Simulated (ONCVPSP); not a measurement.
# As: generating and testing an ONCV potential

Task: generate the file, and judge it by its errors in other configurations, its logarithmic derivatives, its ghosts and its cutoff.

Method: ONCVPSP 4.0.1.1 (patched build), PBE, scalar-relativistic.

## Step 1: The design

Typed settings, in words:

```
element                 : arsenic (As, Z = 33)
type                    : optimised norm-conserving Vanderbilt (ONCV)
frozen core             : [Ne]
valence charge          : 23
reference configuration : 3s2 3p6 3d10 4s2 4p3
partial waves           : 3s+4s: rc 1.05 bohr, ncon 4, nbas 8, qcut 11.5 1/bohr, 2 projectors; 3p+4p: rc 0.95 bohr, ncon 3, nbas 6, qcut 12.5 1/bohr, 2 projectors; 3d: rc 0.60 bohr, ncon 4, nbas 7, qcut 16.2 1/bohr, 2 projectors, debl 3.3 Ha
local potential         : polynomial inside 0.50 bohr (lpopt 2, dvloc0 2 Ha)
core correction         : Teter function, fcfact 2, rcfact 1.7
```

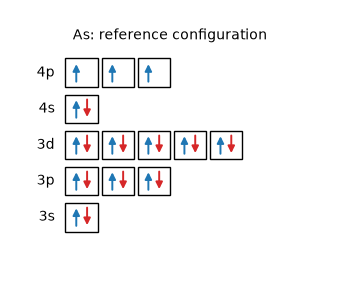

The outer shells as boxes. The arrows follow Hund's rule for the drawing; the calculation itself is spin-unpolarised.

The nodes and maxima of the atom's own shells, from an earlier all-electron run, set the scale for the radii.

All-electron outer shells of the reference configuration (PBE, scalar-relativistic, ld1.x):

```json
{"shell": "2s", "level (eV)": "-1486.76", "outermost node (bohr)": "0.06", "outermost maximum (bohr)": "0.17"}
{"shell": "2p", "level (eV)": "-1303.65", "outermost node (bohr)": "–", "outermost maximum (bohr)": "0.14"}
{"shell": "3s", "level (eV)": "-190.31", "outermost node (bohr)": "0.25", "outermost maximum (bohr)": "0.52"}
{"shell": "3p", "level (eV)": "-133.68", "outermost node (bohr)": "0.22", "outermost maximum (bohr)": "0.52"}
{"shell": "3d", "level (eV)": "-40.65", "outermost node (bohr)": "–", "outermost maximum (bohr)": "0.47"}
{"shell": "4s", "level (eV)": "-14.49", "outermost node (bohr)": "0.73", "outermost maximum (bohr)": "1.61"}
{"shell": "4p", "level (eV)": "-5.19", "outermost node (bohr)": "0.78", "outermost maximum (bohr)": "2.00"}
```

## Step 2: The generation run

The input, As.dat:

```
# ATOM AND REFERENCE CONFIGURATION
# atsym  z   nc   nv     iexc    psfile
  As 33.00    3    5        4      upf
#
#   n    l    f
    1    0    2.00
    2    0    2.00
    2    1    6.00
    3    0    2.00
    3    1    6.00
    3    2   10.00
    4    0    2.00
    4    1    3.00
#
# PSEUDOPOTENTIAL AND OPTIMIZATION
# lmax
    2
#
#   l,   rc,      ep,       ncon, nbas, qcut
    0    1.05    0.00    4    8   11.50
    1    0.95    0.00    3    6   12.50
    2    0.60    0.00    4    7   16.20
#
# LOCAL POTENTIAL
# lloc, lpopt,  rc(5),   dvloc0
    4    2    0.50    2.00
#
# VANDERBILT-KLEINMAN-BYLANDER PROJECTORs
# l, nproj, debl
    0    2    2.70
    1    2    3.90
    2    2    3.30
#
# MODEL CORE CHARGE
# icmod, fcfact, rcfact
    3    2.00    1.70
#
# LOG DERIVATIVE ANALYSIS
# epsh1, epsh2, depsh
   -8.00    5.00    0.04
#
# OUTPUT GRID
# rlmax, drl
    6.00    0.01
#
# TEST CONFIGURATIONS
# ncnf
    4
# nvcnf
#   n    l    f
    5
    3    0    2.00
    3    1    6.00
    3    2   10.00
    4    0    2.00
    4    1    2.00
#
    5
    3    0    2.00
    3    1    6.00
    3    2   10.00
    4    0    2.00
    4    1    1.00
#
    5
    3    0    2.00
    3    1    6.00
    3    2   10.00
    4    0    2.00
    4    1    0.00
#
    5
    3    0    2.00
    3    1    6.00
    3    2    9.00
    4    0    2.00
    4    1    3.00
#
```

Command:

```console
$ oncvpsp.x < As.dat > As.out
```

The output, As.out (without the consistency checks and plot data):

```text
ONCVPSP  (Optimized Norm-Conservinng Vanderbilt PSeudopotential)
scalar-relativistic version 4.0.1.1, modified

#   n    l    f        energy (Ha)
    1    0    2.00    -4.3068475E+02
    2    0    2.00    -5.4637418E+01
    2    1    6.00    -4.7908348E+01
    3    0    2.00    -6.9936029E+00
    3    1    6.00    -4.9125576E+00
    3    2   10.00    -1.4936966E+00
    4    0    2.00    -5.3265325E-01
    4    1    3.00    -1.9091332E-01

Reference configufation results
  iterations    23
  all-electron total energy (Ha)   -2.26080651D+03

Begin loop to  construct optimized pseudo wave functions
and semi-local pseudopoentials for all angular momenta

Calculating optimized projector #   1

 for l=   0

    Fraction of norm inside rc  0.962618
    Optimizing pswf for qcut=  11.52 a_B^-1,  ecut=  66.34 Ha
    Residual kinetic energy error=  5.02D-06 Ha

    Energy error per electron        Cutoff
         Ha          eV             Ha
         0.01000     0.27211       29.94
         0.00100     0.02721       46.35
         0.00010     0.00272       55.99
         0.00001     0.00027       63.85

Calculating optimized projector #   2

 for l=   0

    Fraction of norm inside rc  0.072044
    Optimizing pswf for qcut=  11.52 a_B^-1,  ecut=  66.34 Ha
    Residual kinetic energy error=  1.01D-05 Ha

    Energy error per electron        Cutoff
         Ha          eV             Ha
         0.01000     0.27211       16.55
         0.00100     0.02721       44.44
         0.00010     0.00272       56.55
         0.00001     0.00027       66.23

Calculating optimized projector #   1

 for l=   1

    Fraction of norm inside rc  0.903051
    Optimizing pswf for qcut=  12.49 a_B^-1,  ecut=  77.97 Ha
    Residual kinetic energy error=  8.73D-06 Ha

    Energy error per electron        Cutoff
         Ha          eV             Ha
         0.01000     0.27211       49.78
         0.00100     0.02721       61.07
         0.00010     0.00272       69.32
         0.00001     0.00027       77.46

Calculating optimized projector #   2

 for l=   1

    Fraction of norm inside rc  0.027279
    Optimizing pswf for qcut=  12.49 a_B^-1,  ecut=  77.97 Ha
    Residual kinetic energy error=  1.31D-06 Ha

    Energy error per electron        Cutoff
         Ha          eV             Ha
         0.01000     0.27211       36.49
         0.00100     0.02721       50.52
         0.00010     0.00272       62.05
         0.00001     0.00027       70.96

   Wellstate for l =  2  n =  4
     eigenvalue =   1.8063
     asymptotic potential =   2.3063
     half-point radius =  1.7792

Calculating optimized projector #   1

 for l=   2

    Fraction of norm inside rc  0.492642
    Optimizing pswf for qcut=  16.17 a_B^-1,  ecut= 130.73 Ha
    Residual kinetic energy error=  5.82D-02 Ha

    Energy error per electron        Cutoff
         Ha          eV             Ha
         0.01000     0.27211      359.52
         0.00100     0.02721      475.36
         0.00010     0.00272      631.39
         0.00001     0.00027      889.64

Calculating optimized projector #   2

 for l=   2

    Fraction of norm inside rc  0.073209
    Optimizing pswf for qcut=  16.17 a_B^-1,  ecut= 130.73 Ha
    Residual kinetic energy error=  1.44D-02 Ha

    Energy error per electron        Cutoff
         Ha          eV             Ha
         0.01000     0.27211      136.31
         0.00100     0.02721      250.92
         0.00010     0.00272      610.17
         0.00001     0.00027      719.20

Construct Vanderbilt / Kleinmman-Bylander projectors

B matrix Hermiticity error, ll=   0
   1   2    1.3128E-03

  Orthonormal projector coefficients  2.1883E+01  4.8442E+00

B matrix Hermiticity error, ll=   1
   1   2    6.7556E-04

  Orthonormal projector coefficients  9.9947E+00  2.8099E+00

B matrix Hermiticity error, ll=   2
   1   2    7.6040E-04

  Orthonormal projector coefficients -1.1559E+02 -2.1241E+01

Model core correction analysis
  based on d2Exc/dn_idn_j

d2excae - all-electron derivatives

   -4.789461D-02   -4.498544D-02   -3.667713D-02   -3.087581D-03
   -1.536763D-03
   -4.498557D-02   -4.389239D-02   -3.629966D-02   -3.513911D-03
   -1.737064D-03
   -3.667743D-02   -3.629983D-02   -3.593891D-02   -5.796840D-03
   -2.811461D-03
   -3.087456D-03   -3.513734D-03   -5.796507D-03   -3.124703D-02
   -2.436467D-02
   -1.536754D-03   -1.737038D-03   -2.811369D-03   -2.436428D-02
   -2.496708D-02

d2excps - pseudofunction derivatives with no core correction

   -5.525985D-02   -4.527525D-02   -4.100029D-02   -4.080738D-03
   -1.719698D-03
   -4.527594D-02   -4.442476D-02   -4.037927D-02   -3.509083D-03
   -1.767708D-03
   -4.100127D-02   -4.037936D-02   -3.910722D-02   -6.076552D-03
   -3.014564D-03
   -4.080261D-03   -3.508900D-03   -6.076223D-03   -3.134472D-02
   -2.437268D-02
   -1.719731D-03   -1.767681D-03   -3.014477D-03   -2.437228D-02
   -2.496845D-02

rms 2nd derivative error    2.346890E-03

rmatch, rhocmatch    0.2828  179.0813

Teter function model core charge with specified parameters

d2excps - pseudofunction derivatives with core correction

   -4.320648D-02   -4.148719D-02   -3.763649D-02   -2.908724D-03
   -1.480046D-03
   -4.148712D-02   -4.217589D-02   -3.785399D-02   -3.152327D-03
   -1.627954D-03
   -3.763655D-02   -3.785411D-02   -3.607212D-02   -5.772411D-03
   -2.863454D-03
   -2.908578D-03   -3.152137D-03   -5.772076D-03   -3.123111D-02
   -2.435040D-02
   -1.480026D-03   -1.627925D-03   -2.863363D-03   -2.435001D-02
   -2.495998D-02

rms 2nd derivative error    1.502727E-03

Pseudoatom total energy -332.853015

Diagnostic tests using Vanderbilt-Kleinman-Bylander pseudopotentials
  1 or more projectors used as specified by nproj input data

   l    rcore       rmatch      e in        delta e   norm test  slope test

   0   1.0546106   1.0866308  -6.9936029   0.0000178   1.0003407   1.0003094
   0   1.0546106   1.0866308  -0.5326533   0.0000190   1.0000699   1.0000539

   1   0.9526348   0.9815589  -4.9125576   0.0000124   1.0002702   1.0002948
   1   0.9526348   0.9815589  -0.1909133   0.0000266   1.0001761   1.0001245

   2   0.6010103   0.6192583  -1.4936966   0.0000731   1.0002804   1.0002378
   2   0.6010103   0.6192583   1.8063034  -0.0000593   1.0007051   1.0007051

 Testing for bound ghosts
   n   l    E NL Schr. Eq   E Basis Diag.   E Cutoff

   1   0       -6.993585       -6.993570    237.82
   2   0       -0.532634       -0.408996    237.82

   2   1       -4.912545       -4.912426    171.61
   3   1       -0.190887        0.214676    171.61

   3   2       -1.493623       -1.426287    712.61

 Testing for highly-localized positive-energy ghosts
       l    <radius>/rc     E Basis Diag.   E Cutoff

Test configuration 0

   n   l     f        eae           eps        diff
   1   0  2.0000 -430.68474654
   2   0  2.0000  -54.63741766
   2   1  6.0000  -47.90834793
   3   0  2.0000   -6.99360286   -6.99358505    1.78D-05
   3   1  6.0000   -4.91255763   -4.91254526    1.24D-05
   3   2 10.0000   -1.49369658   -1.49362347    7.31D-05
   4   0  2.0000   -0.53265325   -0.53263429    1.90D-05
   4   1  3.0000   -0.19091332   -0.19088673    2.66D-05

    Total energies and differences
      AE_ref= -2.26080651D+03  AE_tst= -2.26080651D+03  dif=  0.00D+00
      PS_ref= -3.32853015D+02  PS_tst= -3.32853015D+02  dif=  7.96D-12
      PSP excitation error= -7.96D-12

Test configuration 1

   n   l     f        eae           eps        diff
   1   0  2.0000 -431.04793338
   2   0  2.0000  -54.99773572
   2   1  6.0000  -48.26903610
   3   0  2.0000   -7.35274464   -7.35262548    1.19D-04
   3   1  6.0000   -5.27167127   -5.27155756    1.14D-04
   3   2 10.0000   -1.85213267   -1.85203625    9.64D-05
   4   0  2.0000   -0.85830378   -0.85826695    3.68D-05
   4   1  2.0000   -0.49022998   -0.49018415    4.58D-05

    Total energies and differences
      AE_ref= -2.26080651D+03  AE_tst= -2.26047028D+03  dif=  3.36D-01
      PS_ref= -3.32853015D+02  PS_tst= -3.32516774D+02  dif=  3.36D-01
      PSP excitation error= -1.21D-05

Test configuration 2

   n   l     f        eae           eps        diff
   1   0  2.0000 -431.48242963
   2   0  2.0000  -55.42607330
   2   1  6.0000  -48.69813149
   3   0  2.0000   -7.77848885   -7.77825367    2.35D-04
   3   1  6.0000   -5.69728781   -5.69699712    2.91D-04
   3   2 10.0000   -2.27619489   -2.27609067    1.04D-04
   4   0  2.0000   -1.22918273   -1.22912414    5.86D-05
   4   1  1.0000   -0.83306953   -0.83299550    7.40D-05

    Total energies and differences
      AE_ref= -2.26080651D+03  AE_tst= -2.25981179D+03  dif=  9.95D-01
      PS_ref= -3.32853015D+02  PS_tst= -3.31858250D+02  dif=  9.95D-01
      PSP excitation error= -4.90D-05

Test configuration 3

   n   l     f        eae           eps        diff
   1   0  2.0000 -431.97662462
   2   0  2.0000  -55.91023323
   2   1  6.0000  -49.18349980
   3   0  2.0000   -8.25834629   -8.25798184    3.64D-04
   3   1  6.0000   -6.17686237   -6.17630193    5.60D-04
   3   2 10.0000   -2.75313011   -2.75303314    9.70D-05
   4   0  2.0000   -1.63281311   -1.63272243    9.07D-05

    Total energies and differences
      AE_ref= -2.26080651D+03  AE_tst= -2.25879371D+03  dif=  2.01D+00
      PS_ref= -3.32853015D+02  PS_tst= -3.30840115D+02  dif=  2.01D+00
      PSP excitation error= -1.02D-04

Test configuration 4

   n   l     f        eae           eps        diff
   1   0  2.0000 -431.54171459
   2   0  2.0000  -55.54168771
   2   1  6.0000  -48.80894254
   3   0  2.0000   -7.79203305   -7.79902192   -6.99D-03
   3   1  6.0000   -5.70204567   -5.70252030   -4.75D-04
   3   2  9.0000   -2.26515239   -2.26313964    2.01D-03
   4   0  2.0000   -0.96122768   -0.96153099   -3.03D-04
   4   1  3.0000   -0.55929211   -0.55923022    6.19D-05

    Total energies and differences
      AE_ref= -2.26080651D+03  AE_tst= -2.25893856D+03  dif=  1.87D+00
      PS_ref= -3.32853015D+02  PS_tst= -3.30985613D+02  dif=  1.87D+00
      PSP excitation error=  5.46D-04
```

Run time: 5.5 s. Hardware: 1 thread of Neoverse-N1, shared host.

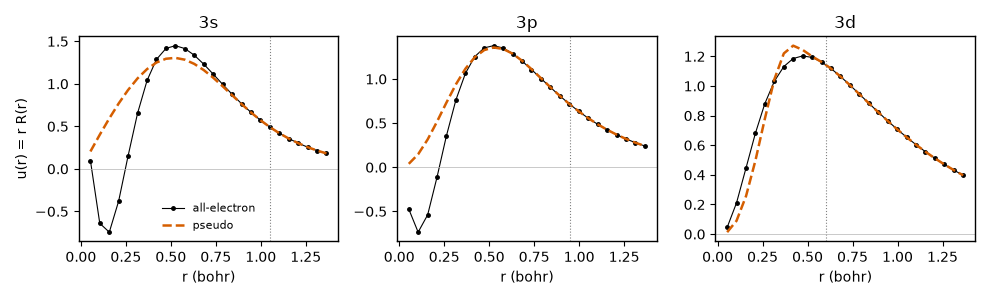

Bound waves of the atom and their pseudo partners (3s, 3p, 3d), with the matching radii dotted. The curves join 26 sampled radii, too few to resolve the innermost nodes.

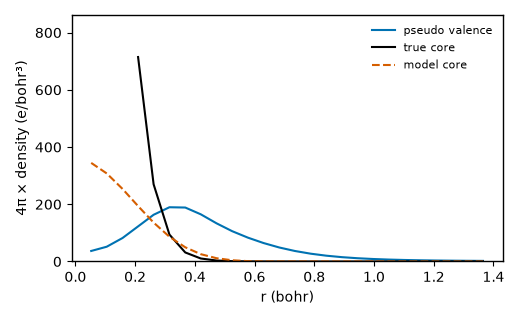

Valence density, true core and model core. The true core is left out near the nucleus, where the program caps it.

## Step 3: Transferability, from the output's test configurations

Excitation and ionisation energies from 3s2 3p6 3d10 4s2 4p3, with the error of the potential.

| valence configuration | charge | ΔE all-electron (eV) | error AE − PS (meV) |
| --- | --- | --- | --- |
| 3s2 3p6 3d10 4s2 4p2 | +1 | 9.149 | -0.3 |
| 3s2 3p6 3d10 4s2 4p1 | +2 | 27.068 | -1.3 |
| 3s2 3p6 3d10 4s2 4p0 | +3 | 54.771 | -2.8 |
| 3s2 3p6 3d9 4s2 4p3 | +1 | 50.829 | +15 |

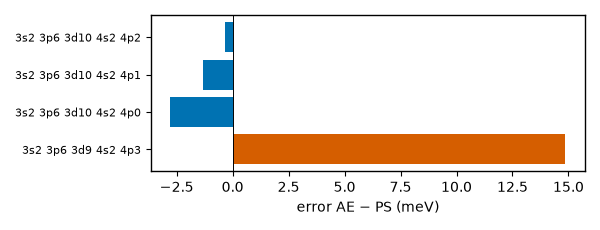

Error of the potential in each test configuration.

## Step 4: Does it scatter like the atom?

Taken from the files of the generation run. The phase is arctan(r·R′/R) of the radial function R, unwrapped, with energies in Ha. A pole is an energy at which the radial function vanishes at the test radius. The pseudo phase is shifted by a multiple of π to meet the all-electron one at the reference energy. Levels narrower than the energy grid can be missing from the poles. The last column is the largest difference on the grid between −0.5 and +0.5 Ha.

| channel | radius (bohr) | reference (Ha) | poles AE | poles PS | window around the reference with phases within 0.05 rad (Ha) | largest difference near zero (rad) |
| --- | --- | --- | --- | --- | --- | --- |
| s | 1.07 | -0.53 | -6.25 | -6.25 | the whole range | 0.000 |
| p | 0.96 | -0.19 | -3.33 | -3.33 | the whole range | 0.000 |
| d | 0.61 | -1.49 | none | none | the whole range | 0.000 |

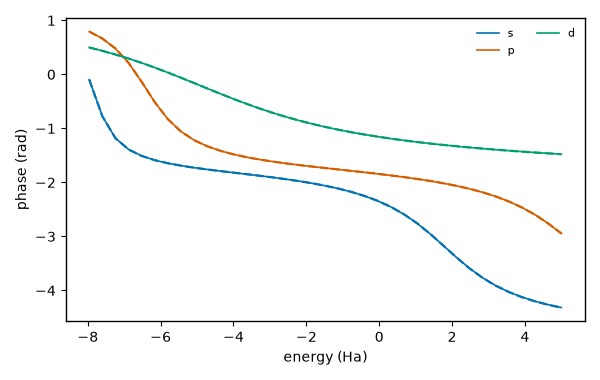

All-electron (solid) and pseudo (dashed) phases against energy.

## Step 5: Convergence and ghost test

Read off the output, the cutoffs (Ha) at which the residual kinetic energy of the hardest occupied pseudo-wave falls to 1 and 0.1 mHa per electron: 475 Ha and 631 Ha.

The program's own ghost test: no bound ghost flagged; no localised positive-energy state flagged.

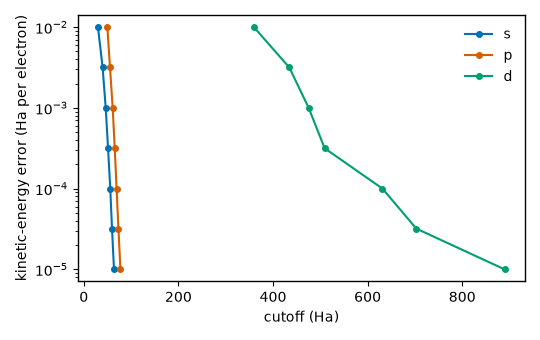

Convergence profile of the first projector's wave in each channel.

## Step 6: What came out

```
                                                quantity                             value
  cutoffs for 1 and 0.1 mHa per electron, occupied waves                 475 Ha and 631 Ha
                                            bound ghosts                        none found
                                          GHOST(+) flags                none at low energy
                            largest test error (AE − PS)  +15 meV, for 3s2 3p6 3d9 4s2 4p3
largest phase difference near zero energy, channels read                         0.000 rad
 rms error of d²Exc/dn², without and with the model core                 2.35 and 1.50 mHa
```

In words: By total energies transferability is good: the largest error is 15 meV on 50.8 eV, for 3s2 3p6 3d9 4s2 4p3. It counts as very hard, with 475 Ha needed at the looser tolerance. At the looser tolerance the 3d wave is the slowest; 3p needs 61 Ha. No bound ghost shows below the valence levels. Near zero energy the phases of the channels with partial waves agree within 0.001 rad. All of this concerns the isolated atom, not yet a solid.
